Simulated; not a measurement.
# HfCrSi: from a guess to a relaxed structure

The task: take a trial cell of HfCrSi to zero force and stress.

Computed with an electronic-structure code (DFT PBE, scalar-relativistic, plane waves, PAW, unless a step's input says otherwise).

### 1 The structure to begin with

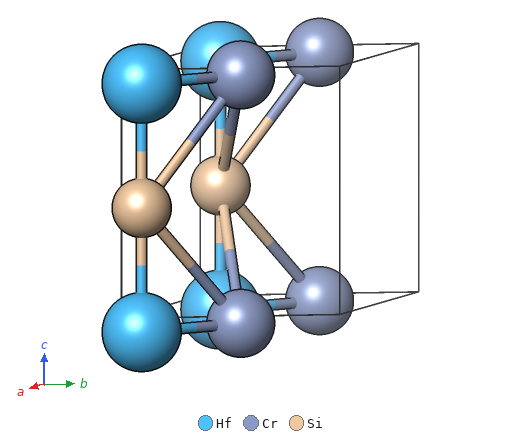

The starting structure, seen slightly off an axis (hafnium blue, chromium light blue, silicon light orange). 2×1×1 cells are drawn. Atoms on the faces are drawn again on the opposite ones.

Structure file:

```xyz
3
Lattice="3.7059 0.0000 0.0000 -1.8530 3.2094 0.0000 0.0000 0.0000 4.1880" Properties=species:S:1:pos:R:3 pbc="T T T"
Hf    1.8530    1.0698    0.0000
Cr    0.0000    2.1396    0.0000
Si    1.8530    1.0698    2.0940
```

Recipe of the guess: random cell by space group and Wyckoff sites (P-6m2, No. 187). Lengths come from tabulated atomic sizes and are only a guess.

### 2 Probe: one point on a coarse mesh

input.yaml

```yaml
crystal:
  lattice:
    - [3.70590176, 0.0, 0.0]
    - [-1.85295088, 3.20940506, 0.0]
    - [0.0, 0.0, 4.18796786]
  atoms:
    - { symbol: Hf, position: [0.66666667, 0.33333333, 0.0] }
    - { symbol: Cr, position: [0.33333333, 0.66666667, 0.0], spin: 3.0 }
    - { symbol: Si, position: [0.66666667, 0.33333333, 0.5] }
basis:
  ecutwfc: 420
kpoints:
  mp_grid: { grid: [6, 6, 4] }
hamiltonian:
  xc: pbe
scf:
  occupations: { method: gaussian, width: 0.1 }
  lower_state_search: "off"
output:
  forces: true
  stress: true
  eigenvalues: true
  populations: true
magnetization:
  spin_polarized: true
```

Command:

```sh
$ dft run input.yaml --threads 1 --pin off --max-ram 2560MiB --backend cpu --events-out ev --progress --plain --runs-dir out
```

The program printed, cut to the lines that bear on the results:

```text
Warning: RAYON_NUM_THREADS=1 ignored (pool sized by the plan → 1); use --threads N
[...]
Pseudopotentials: kind: paw
Pseudopotential: Hf, paw, valence charge 26, recommended cutoff 420 eV (normal), Hf.paw
Pseudopotential: Cr, paw, valence charge 14, recommended cutoff 420 eV (normal), Cr.paw
Pseudopotential: Si, paw, valence charge 4, recommended cutoff 420 eV (normal), Si.paw
Functional definition: PBE
[...]
Crystal: 3 atoms, lattice volume = 49.811 Å³
Basis set: ecut = 420 eV, 997 PW (Γ), exchange–correlation on 50×50×60 points (8 copies of the dense FFT grid, shifted against one another)
Bands: 29, of which v1, the nominal top of the filled ones, is band 22 counted from 1 (21 counted from 0)
Symmetry: 12 space group operations
Space group: P-6m2 (ITA 187), of the structure as read, at distance tolerance 3.7e-5 Å
Magnetic group: BNS 187.209 (UNI 1439), of the structure as read, at distance tolerance 3.7e-5 Å
k-points: 21 of 144 (time reversal used)
[...]
Starting moments: Σ|m| = 3 μB on 1 of 3 sites
[...]
SCF iter   1: F=—  HF=-19727.509483 eV  |F-HF|=—  |Δ(HF+E_count)|=         —  Δρ=1.48e-1 (↑1.48e-1 ↓5.19e-2)  dr2=2.06e1  dr2_m=2.05e0  M=1.129 μB ∫|m|=1.409 μB  β_m=0.30  ethr=3.10e-3  ⟨swp⟩=5.3  Hψ=4820  notcnv=0
[...]
spin=Collinear: Kerker preconditioning applied to the charge; magnetization (m = ρ↑ − ρ↓) channel mixes plain (no charge-response kernel on spin).
[...]
spin-set hold released at iteration 5 (the charge has settled, or the pull on large starting moments outlasts its swing): the magnetisation degrees of freedom join the quasi-Newton model from the next iteration; the mixer history was flushed
[...]
SCF iter  17: F=-19724.977400 eV  HF=-19724.977400 eV  |F-HF|=2.91e-11  |Δ(HF+E_count)|=   3.07e-9  Δρ=1.10e-6 (↑9.22e-7 ↓1.10e-6)  dr2=1.79e-9  dr2_m=2.25e-10  M=0.758 μB ∫|m|=0.826 μB  ethr=3.71e-11  ⟨swp⟩=2.0  Hψ=3261  notcnv=0
[...]
SCF converged after 17 iterations
Magnetization: 0.7575 μB (22.3788 up, 21.6212 down)
Absolute magnetization: 0.8261 μB (∫|ρ↑−ρ↓|, with the PAW one-centre terms)
Spin contamination: 0.0287 ħ² per cell (⟨S²⟩ above its minimum at these occupations)
Per-site moments (μB) at R_I (Å): [(0.01969912637795277, 0.8637683711249999), (0.5700050680589509, 0.8825863926123009), (-0.0077313440233041306, 0.8637683711249999)]
Free energy (F): -19724.977400 eV
[...]
E sigma→0 (E₀):  -19724.970231 eV
Entropy (-TS):   -0.014338 eV (-4.779 meV/atom)
Fermi energy:    15.452175 eV
[...]
--- Forces (eV/Å), atoms counted from 1 ---
  atom   1  Hf    -0.00000000    -0.00000000     0.00000000
  atom   2  Cr     0.00000000     0.00000000     0.00000000
  atom   3  Si     0.00000000     0.00000000     0.00000000
[...]
--- Stress (GPa, compression-positive) ---
       32.788572       0.000000       0.000000
        0.000000      32.788572       0.000000
        0.000000       0.000000     103.460836
  P = ⅓ Tr σ = 56.3460 GPa (563.460 kbar)
--- Band table (eV; the first three rows and the last of 42) ---
[...]
--- Löwdin populations: 3 sites ---
  site symbol       q [e]    m [muB]
     0     Hf     26.4204     0.0390
     1     Cr     13.8177     0.7167
     2     Si      3.6333    -0.0038
  spilling = 0.002921 (of n_electrons = 44.000000)
```

It took 26 s on 1 thread of Intel Xeon at 2.50GHz (Skylake/Cascade Lake), shared host; peak memory 0.4 GiB.

By site:

```tsv
atom	moment in the atom's sphere (μB)	Löwdin electrons
Hf1	0.02	26.42
Cr2	0.57	13.82
Si3	-0.01	3.63
```

From the probe: pressure 56.3 GPa, largest force 0.00 eV/Å, gap on this mesh none (metal). A cheap, loose relaxation comes first.

### 3 A loose first relaxation

Edit input.yaml of step 2 so:

```diff
@@ -25 +25,6 @@
   spin_polarized: true
+relax:
+  adjacent_minimum: "off"
+  f_tol: 0.04
+  max_steps: 70
+  cell: { stress_tol: 0.4 }
```

Command:

```sh
$ dft run input.yaml --threads 1 --pin off --max-ram 2560MiB --backend cpu --events-out ev --progress --plain --runs-dir out
```

The program printed:

```text
Warning: RAYON_NUM_THREADS=1 ignored (pool sized by the plan → 1); use --threads N
Engine: dft, x86_64-unknown-linux-gnu
[... 5 set-up lines as earlier in the session ...]
  parameter kappa = 0.804
  parameter beta = 0.06672455060314922
  exchange = pbe_x(kappa = kappa, mu = beta*pi^2/3)
  correlation = pbe_c(beta = beta)
Crystal: 3 atoms, lattice volume = 49.811 Å³
Basis set: ecut = 420 eV, 997 PW (Γ), exchange–correlation on 50×50×60 points (8 copies of the dense FFT grid, shifted against one another)
Bands: 29, of which v1, the nominal top of the filled ones, is band 22 counted from 1 (21 counted from 0)
[... 2 set-up lines as earlier in the session ...]
Magnetic group: BNS 187.209 (UNI 1439), of the structure as read, at distance tolerance 3.7e-5 Å
k-points: 21 of 144 (time reversal used)
Non-local potential: Hf, projectors of the file, l = 0: 3, l = 1: 2, l = 2: 2, l = 3: 3
Non-local potential: Cr, projectors of the file, l = 0: 3, l = 1: 2, l = 2: 3, l = 3: 1
Non-local potential: Si, projectors of the file, l = 0: 2, l = 1: 2, l = 2: 2
PAW form: soft (Blöchl's): semilocal exchange-correlation on the pseudo side does not see the compensation charge
PAW one-centre angular grid: Hf, 590 points (default); XC on 64 Gauss nodes
PAW one-centre angular grid: Cr, 590 points (default); XC on 64 Gauss nodes
PAW one-centre angular grid: Si, 110 points (default); XC on 64 Gauss nodes
Initial density: superposition of atomic densities (chi_scale 0.1, normalization cell)
Starting moments: Σ|m| = 3 μB on 1 of 3 sites
Initial wavefunctions: pseudopotential atomic-orbital guess
Functional: x = pbe(κ = 0.804, μ = 0.2195149727645171), c = pbe(β = 0.06672455060314922)
SCF iter   1: F=—  HF=-19727.509483 eV  |F-HF|=—  |Δ(HF+E_count)|=         —  Δρ=1.48e-1 (↑1.48e-1 ↓5.19e-2)  dr2=2.06e1  dr2_m=2.05e0  M=1.129 μB ∫|m|=1.409 μB  β_m=0.30  ethr=3.10e-3  ⟨swp⟩=5.3  Hψ=4820  notcnv=0
preconditioner: auto → Kerker (q_TF=auto, 2.672 Å⁻¹)  [metal: Δε(μ)=0.017 eV  Ē_g=10.829 eV  σ=0.100 eV  W_gap=0.09  n_scr=20 (ndim 8)  ℏωp=27.8 eV  f_vac=0.000  D(μ)=4.06/eV (n_scr^D=52)]
spin=Collinear: Kerker preconditioning applied to the charge; magnetization (m = ρ↑ − ρ↓) channel mixes plain (no charge-response kernel on spin).
SCF iter   2: F=—  HF=-19725.502600 eV  |F-HF|=—  |Δ(HF+E_count)|=    2.01e0  Δρ=8.33e-2 (↑2.57e-2 ↓8.33e-2)  dr2=4.78e0  dr2_m=8.04e-1  M=1.359 μB ∫|m|=1.978 μB  β_m=0.30  ethr=3.10e-3  ⟨swp⟩=3.0  Hψ=2891  notcnv=0  defer=85
SCF iter   3: F=—  HF=-19725.077099 eV  |F-HF|=—  |Δ(HF+E_count)|=   4.26e-1  Δρ=5.06e-2 (↑5.06e-2 ↓4.53e-2)  dr2=1.64e0  dr2_m=8.28e-1  M=1.454 μB ∫|m|=1.970 μB  β_m=0.30  ethr=3.10e-3  ⟨swp⟩=2.6  Hψ=1845  notcnv=0  defer=78
SCF iter   4: F=—  HF=-19724.708391 eV  |F-HF|=—  |Δ(HF+E_count)|=   3.69e-1  Δρ=4.32e-2 (↑2.15e-2 ↓4.32e-2)  dr2=4.97e-1  dr2_m=4.46e-1  M=1.702 μB ∫|m|=2.209 μB  β_m=0.30  ethr=3.10e-3  ⟨swp⟩=2.4  Hψ=1832  notcnv=0  defer=76
SCF iter   5: F=—  HF=-19724.738733 eV  |F-HF|=—  |Δ(HF+E_count)|=   3.03e-2  Δρ=3.36e-2 (↑3.36e-2 ↓2.54e-2)  dr2=5.31e-2  dr2_m=3.89e-1  M=1.577 μB ∫|m|=2.049 μB  β_m=0.30  ethr=1.13e-3  ⟨swp⟩=2.1  Hψ=1619  notcnv=0  defer=72
Mixer restart at iter 5: flushing history
spin-set hold released at iteration 5 (the charge has settled, or the pull on large starting moments outlasts its swing): the magnetisation degrees of freedom join the quasi-Newton model from the next iteration; the mixer history was flushed
SCF iter   6: F=—  HF=-19724.789510 eV  |F-HF|=—  |Δ(HF+E_count)|=   5.08e-2  Δρ=2.80e-2 (↑2.30e-2 ↓2.80e-2)  dr2=5.86e-2  dr2_m=2.94e-1  M=1.445 μB ∫|m|=1.925 μB  β_m=0.65  ethr=1.21e-4  ⟨swp⟩=2.0  Hψ=1772  notcnv=0  defer=72
SCF iter   7: F=—  HF=-19724.902305 eV  |F-HF|=—  |Δ(HF+E_count)|=   1.13e-1  Δρ=3.26e-2 (↑3.26e-2 ↓1.15e-2)  dr2=2.87e-1  dr2_m=2.09e-1  M=1.138 μB ∫|m|=1.602 μB  β_m=0.36  ethr=1.21e-4  ⟨swp⟩=2.0  Hψ=1875  notcnv=0  defer=72
SCF iter   8: F=—  HF=-19724.948689 eV  |F-HF|=—  |Δ(HF+E_count)|=   4.64e-2  Δρ=1.01e-2 (↑1.01e-2 ↓9.55e-3)  dr2=8.68e-3  dr2_m=4.30e-2  M=0.931 μB ∫|m|=1.253 μB  β_m=0.65  ethr=1.21e-4  ⟨swp⟩=2.0  Hψ=2455  notcnv=0  defer=73
SCF iter   9: F=—  HF=-19724.975320 eV  |F-HF|=—  |Δ(HF+E_count)|=   2.66e-2  Δρ=2.52e-3 (↑2.52e-3 ↓1.99e-3)  dr2=1.79e-3  dr2_m=1.43e-3  M=0.734 μB ∫|m|=0.880 μB  β_m=0.68  ethr=1.97e-5  ⟨swp⟩=2.4  Hψ=2425  notcnv=0  defer=74
SCF iter  10: F=—  HF=-19724.975997 eV  |F-HF|=—  |Δ(HF+E_count)|=   6.77e-4  Δρ=1.45e-3 (↑1.45e-3 ↓1.22e-3)  dr2=3.92e-4  dr2_m=6.71e-4  M=0.742 μB ∫|m|=0.864 μB  β_m=0.73  ethr=4.07e-6  ⟨swp⟩=2.0  Hψ=2192  notcnv=0  defer=74
SCF iter  11: F=—  HF=-19724.976852 eV  |F-HF|=—  |Δ(HF+E_count)|=   8.55e-4  Δρ=7.18e-4 (↑7.18e-4 ↓5.85e-4)  dr2=6.91e-5  dr2_m=1.75e-4  M=0.746 μB ∫|m|=0.838 μB  β_m=0.87  ethr=8.90e-7  ⟨swp⟩=2.0  Hψ=2015  notcnv=0  defer=74
SCF iter  12: F=—  HF=-19724.977158 eV  |F-HF|=—  |Δ(HF+E_count)|=   3.06e-4  Δρ=2.18e-4 (↑1.61e-4 ↓2.18e-4)  dr2=1.31e-5  dr2_m=1.44e-5  M=0.753 μB ∫|m|=0.826 μB  β_m=0.93  ethr=1.57e-7  ⟨swp⟩=2.5  Hψ=2060  notcnv=0  defer=74
SCF iter  13: F=—  HF=-19724.977397 eV  |F-HF|=—  |Δ(HF+E_count)|=   2.40e-4  Δρ=1.28e-4 (↑1.28e-4 ↓8.50e-5)  dr2=1.61e-5  dr2_m=2.07e-6  M=0.756 μB ∫|m|=0.825 μB  β_m=0.97  ethr=2.99e-8  ⟨swp⟩=2.0  Hψ=2027  notcnv=0  defer=74
SCF iter  14: F=—  HF=-19724.977400 eV  |F-HF|=—  |Δ(HF+E_count)|=   2.43e-6  Δρ=7.50e-5 (↑7.50e-5 ↓1.48e-5)  dr2=2.31e-6  dr2_m=8.34e-7  M=0.758 μB ∫|m|=0.827 μB  β_m=0.97  ethr=2.99e-8  ⟨swp⟩=2.0  Hψ=1370  notcnv=0  defer=74
SCF iter  15: F=—  HF=-19724.977400 eV  |F-HF|=—  |Δ(HF+E_count)|=   2.19e-7  Δρ=1.74e-5 (↑1.10e-5 ↓1.74e-5)  dr2=4.23e-7  dr2_m=1.10e-8  M=0.758 μB ∫|m|=0.826 μB  β_m=0.99  ethr=5.26e-9  ⟨swp⟩=1.5  Hψ=1291  notcnv=0  defer=74
iter 16 did not close the SCF: its close was put off for a magnetic moment that had not settled (scf_convergence_deferred on its scf_iter line)
SCF iter  16: F=-19724.977400 eV  HF=-19724.977400 eV  |F-HF|=3.64e-9  |Δ(HF+E_count)|=   2.10e-8  Δρ=3.98e-6 (↑3.98e-6 ↓2.60e-6)  dr2=1.63e-8  dr2_m=2.57e-9  M=0.758 μB ∫|m|=0.826 μB  β_m=0.99  ethr=2.27e-10  ⟨swp⟩=8.7  Hψ=5131  notcnv=0
iter 17 did not close the SCF: its close was put off until two iterations running show no level that it waits for move by more than its bar (scf_convergence_deferred on its scf_iter line)
SCF iter  17: F=-19724.977400 eV  HF=-19724.977400 eV  |F-HF|=2.91e-11  |Δ(HF+E_count)|=   2.78e-9  Δρ=1.10e-6 (↑9.20e-7 ↓1.10e-6)  dr2=1.79e-9  dr2_m=2.25e-10  M=0.758 μB ∫|m|=0.826 μB  β_m=1.00  ethr=3.71e-11  ⟨swp⟩=2.0  Hψ=3260  notcnv=0
SCF iter  18: F=-19724.977400 eV  HF=-19724.977400 eV  |F-HF|=4.30e-9  |Δ(HF+E_count)|=  8.08e-10  Δρ=1.36e-6 (↑1.34e-6 ↓1.36e-6)  dr2=4.47e-9  dr2_m=3.53e-12  M=0.758 μB ∫|m|=0.826 μB  ethr=4.07e-12  ⟨swp⟩=1.0  Hψ=3352  notcnv=0
SCF 1 converged in 18 iterations: F = -19724.977400 eV  dr2 = 4.47e-9
relax step   1: F+E_penalty+E_count = -19724.97740011 eV  Δ(F+E_penalty+E_count) = +0.000e0 eV  max|allowed force component| = 4.920e-16 eV/Å  Δτ_max = 0.0000 Å  P = +56.346 GPa  Ω = 49.811 Å³  (18 SCF iters, dr2 threshold 1.00e-7 eV, accepted)
[... from here on, the SCF cycles and remarks between the steps are left out ...]
relax step   2: F+E_penalty+E_count = -19726.57986703 eV  Δ(F+E_penalty+E_count) = -1.602e0 eV  max|allowed force component| = 4.938e-16 eV/Å  Δτ_max = 0.0000 Å  P = +39.330 GPa  Ω = 53.961 Å³  energy of the carried Pulay correction = -3.782e-3 eV  (13 SCF iters, dr2 threshold 3.00e-7 eV, accepted)
relax step   3: F+E_penalty+E_count = -19727.78720876 eV  Δ(F+E_penalty+E_count) = -1.207e0 eV  max|allowed force component| = 1.355e-15 eV/Å  Δτ_max = 0.0000 Å  P = +24.775 GPa  Ω = 59.224 Å³  energy of the carried Pulay correction = -8.246e-3 eV  (13 SCF iters, dr2 threshold 3.00e-7 eV, accepted)
relax step   4: F+E_penalty+E_count = -19728.53036275 eV  Δ(F+E_penalty+E_count) = -7.432e-1 eV  max|allowed force component| = 4.670e-16 eV/Å  Δτ_max = 0.0000 Å  P = +13.287 GPa  Ω = 64.885 Å³  energy of the carried Pulay correction = -1.258e-2 eV  (13 SCF iters, dr2 threshold 3.00e-7 eV, accepted)
relax step   5: F+E_penalty+E_count = -19728.93198552 eV  Δ(F+E_penalty+E_count) = -4.016e-1 eV  max|allowed force component| = 7.216e-16 eV/Å  Δτ_max = 0.0000 Å  P = +3.584 GPa  Ω = 72.950 Å³  energy of the carried Pulay correction = -1.825e-2 eV  (13 SCF iters, dr2 threshold 3.00e-7 eV, accepted)
relax step   6: F+E_penalty+E_count = -19728.94973844 eV  Δ(F+E_penalty+E_count) = -1.775e-2 eV  max|allowed force component| = 9.869e-17 eV/Å  Δτ_max = 0.0000 Å  P = -2.114 GPa  Ω = 80.092 Å³  energy of the carried Pulay correction = -2.306e-2 eV  (13 SCF iters, dr2 threshold 3.00e-7 eV, accepted)
relax step   7: F+E_penalty+E_count = -19728.97674011 eV  Δ(F+E_penalty+E_count) = -2.700e-2 eV  max|allowed force component| = 4.210e-16 eV/Å  Δτ_max = 0.0000 Å  P = +0.161 GPa  Ω = 77.055 Å³  energy of the carried Pulay correction = -2.105e-2 eV  (12 SCF iters, dr2 threshold 3.00e-7 eV, accepted)
relax step   8: F+E_penalty+E_count = -19729.17431771 eV  Δ(F+E_penalty+E_count) = -1.976e-1 eV  max|allowed force component| = 4.210e-16 eV/Å  Δτ_max = 0.0000 Å  P = +4.036 GPa  Ω = 77.055 Å³  stress off target by 5.61e0 GPa  SCF on the basis re-selected at this cell (its energy is not comparable with the rows above)  (11 SCF iters)
relax step   9: F+E_penalty+E_count = -19729.23266607 eV  Δ(F+E_penalty+E_count) = -5.835e-2 eV  max|allowed force component| = 2.282e-16 eV/Å  Δτ_max = 0.0000 Å  P = +0.286 GPa  Ω = 82.710 Å³  energy of the carried Pulay correction = -1.836e-3 eV  (12 SCF iters, dr2 threshold 3.00e-7 eV, accepted)
relax step  10: F+E_penalty+E_count = -19729.26391564 eV  Δ(F+E_penalty+E_count) = -3.125e-2 eV  max|allowed force component| = 2.436e-16 eV/Å  Δτ_max = 0.0000 Å  P = +0.312 GPa  Ω = 84.247 Å³  energy of the carried Pulay correction = -2.576e-3 eV  (10 SCF iters, dr2 threshold 3.00e-7 eV, accepted)
relax step  11: F+E_penalty+E_count = -19729.26982831 eV  Δ(F+E_penalty+E_count) = -5.913e-3 eV  max|allowed force component| = 4.429e-16 eV/Å  Δτ_max = 0.0000 Å  P = -0.203 GPa  Ω = 86.997 Å³  energy of the carried Pulay correction = -3.947e-3 eV  (12 SCF iters, dr2 threshold 3.00e-7 eV, accepted)
relax step  12: F+E_penalty+E_count = -19729.27319589 eV  Δ(F+E_penalty+E_count) = -3.368e-3 eV  max|allowed force component| = 4.304e-16 eV/Å  Δτ_max = 0.0000 Å  P = -0.187 GPa  Ω = 86.997 Å³  stress off target by 2.20e-1 GPa  SCF on the basis re-selected at this cell (its energy is not comparable with the rows above)  (8 SCF iters)
basis re-selected at this cell: Δ(F+E_penalty+E_count) = -3.368e-3 eV, ΔP = +0.016 GPa vs the last step (what re-selecting the basis moved, of the pressure what is left beyond the Pulay correction that the steps carried, after the strain that the cell walked since its last selection, with what the two solves' SCF thresholds leave and, on support functions, any second-order correction that the steps lacked; it is no measure of the basis error at this ecutwfc). This SCF's stress stands 2.20e-1 GPa from its target on what of the cell is left free (relax.cell.stress_tol is 4.00e-1 GPa) and its largest allowed force component is 4.30e-16 eV/Å (relax.f_tol is 4.00e-2 eV/Å): within both. The SCF that opened basis_selection 3 on the relax_step rows held site moments apart from the step before it or from the last such SCF, and the relaxation stands in the state that it held: that need not be the state that the run set out in. Its row bears moments_apart
SCF converged after 8 iterations
Magnetization: 2.5448 μB (23.2724 up, 20.7276 down)
Absolute magnetization: 3.9076 μB (∫|ρ↑−ρ↓|, with the PAW one-centre terms)
Spin contamination: 0.5249 ħ² per cell (⟨S²⟩ above its minimum at these occupations)
Per-site moments (μB) at R_I (Å): [(-0.11398750595614013, 1.0500156607120255), (2.7973075050829306, 1.0500156607120255), (-0.17761299999725316, 1.0658654337707796)]
Free energy (F): -19729.273196 eV
Harris-Foulkes:  -19729.273196 eV  (|F-HF|=8.00e-11)
Internal energy: -19729.256682 eV  (E = F + TS)
E sigma→0 (E₀):  -19729.264939 eV
Entropy (-TS):   -0.016514 eV (-5.505 meV/atom)
Fermi energy:    7.453533 eV
--- Per-component energies (eV) ---
  E_band       = -567.438410
  E_kinetic    = 804.944148
  E_local      = -10564.581049  (includes V_loc(G=0)·N_el)
  E_nonlocal   = -1130.934402
  E_hartree    = 4819.006612
  E_xc         = -489.536724
  E_vxc        = -483.566314  (∫ρ·V_xc dr)
  E_paw        = -8641.858468  (= ΣΔE_a)
  E_vpaw       = 1168.682747  (= ΣTr[D̂ρ^β])
  E_aug_tail   = 0.000345  (compensation charges beyond the density's cutoff)
  E_ewald      = -4526.297143
  E_smearing   = -0.016514  (= −TS)
  E_closure    = -0.000000  (closes the sum)
  Σ components = -19729.273196   (vs F -19729.273196, Δ=0.00e0)
--- Forces (eV/Å), atoms counted from 1 ---
  atom   1  Hf     0.00000000    -0.00000000    -0.00000000
  atom   2  Cr     0.00000000     0.00000000     0.00000000
  atom   3  Si    -0.00000000     0.00000000     0.00000000
  max |Σ_I F_I| component: 2.63e-16 eV/Å
--- Stress (GPa, compression-positive) ---
       -0.170700      -0.000000       0.000000
       -0.000000      -0.170700       0.000000
        0.000000       0.000000      -0.220283
  P = ⅓ Tr σ = -0.1872 GPa (-1.872 kbar)
--- Band table (eV; the first three rows and the last of 42) ---
  k-point 0 ↑: bands = ["-64.8682", "-54.1704", "-36.2882", "-36.2882", "-36.2460", "-22.9777", "-22.9777", "-22.7147", "-4.2790", "-4.2689", "-4.1784", "-4.1784", "-4.1178", "-4.1178", "-4.1039", "-0.0983", "4.1387", "6.2539", "6.2539", "6.2953", "6.2953", "6.8395", "6.9561", "8.1091", "8.1091", "9.4329", "9.4329", "9.8571", "9.8571"]
[... 3 lines left out ...]
--- Relaxed structure (10 steps of the walk, 10 accepted, 2 SCFs on fresh bases) ---
  F+E_penalty+E_count = -19729.27319589 eV   max|allowed force component| = 4.304e-16 eV/Å   (the final SCF, on the basis selected at the relaxed cell)
  cell:  # Å, volume = 86.9969 Å³
    - [4.408922359021169, 7.412339710348916e-33, 0.0]
    - [-2.2044611795105844, 3.818238766225548, 0.0]
    - [0.0, 0.0, 5.167832406161356]
  atoms:
    - { symbol: Hf, position: [0.6666666666666666, 0.3333333333333334, 0.0] }
    - { symbol: Cr, position: [0.3333333333333333, 0.6666666666666666, 0.0] }
    - { symbol: Si, position: [0.6666666666666666, 0.3333333333333334, 0.5] }
--- Löwdin populations: 3 sites ---
  site symbol       q [e]    m [muB]
     0     Hf     25.8331    -0.3810
     1     Cr     13.8383     3.2731
     2     Si      4.2136    -0.3709
  spilling = 0.002613 (of n_electrons = 44.000000)
```

Run time: 4.8 min. Hardware: 1 thread of Intel Xeon at 2.50GHz (Skylake/Cascade Lake), shared host; peak memory 0.43 GiB.

The steps of the relaxation:

```
step  energy from step 1 (eV/cell)  largest force component (eV/Å)  pressure (GPa)  volume (Å³)
   1                        0.0000                          0.0000           56.35        49.81
   2                       -1.6025                          0.0000           39.33        53.96
   3                       -2.8098                          0.0000           24.78        59.22
   4                       -3.5530                          0.0000           13.29        64.88
   5                       -3.9546                          0.0000            3.58        72.95
   6                       -3.9723                          0.0000           -2.11        80.09
   7                       -3.9993                          0.0000            0.16        77.06
   8                       -4.1969                          0.0000            4.04        77.06
   9                       -4.2553                          0.0000            0.29        82.71
  10                       -4.2865                          0.0000            0.31        84.25
  11                       -4.2924                          0.0000           -0.20        87.00
  12                       -4.2958                          0.0000           -0.19        87.00
```

Step 1 is the start. Steps 8, 12 each repeat the geometry before them on a plane-wave basis chosen anew, so the energy can jump there without any move.

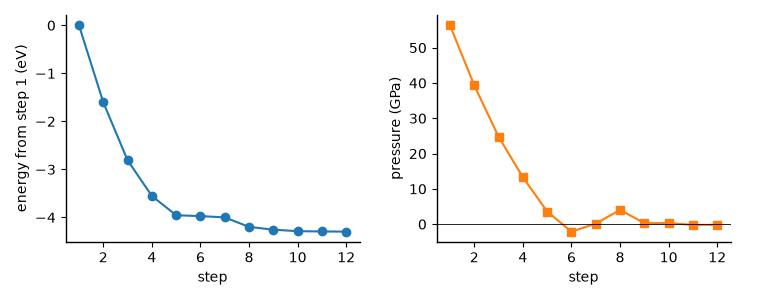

Energy and pressure along the relaxation.

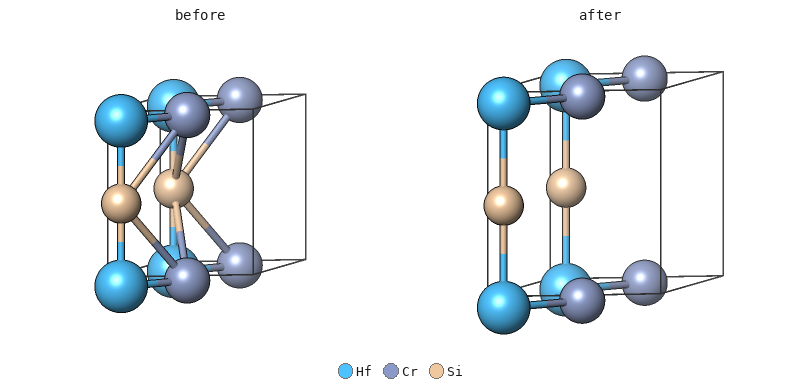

Before and after, at one scale.

|  | before | after | change |
| --- | --- | --- | --- |
| a (Å) | 3.706 | 4.409 | +19.0 % |
| b (Å) | 3.706 | 4.409 | +19.0 % |
| c (Å) | 4.188 | 5.168 | +23.4 % |
| volume (Å³/atom) | 16.60 | 29.00 | +74.7 % |
| shortest distance (Å) | 2.094 | 2.545 | +21.6 % |
| space group (0.01 Å) | P-6m2 | P-6m2 | same |

Forces and stress were held to the start's 12 operations: a distortion of lower symmetry was not tested.

By site:

```tsv
atom	moment in the atom's sphere (μB)	Löwdin electrons
Hf1	-0.11	25.83
Cr2	2.80	13.84
Si3	-0.18	4.21
```

(Continued in part 2 of 2.)
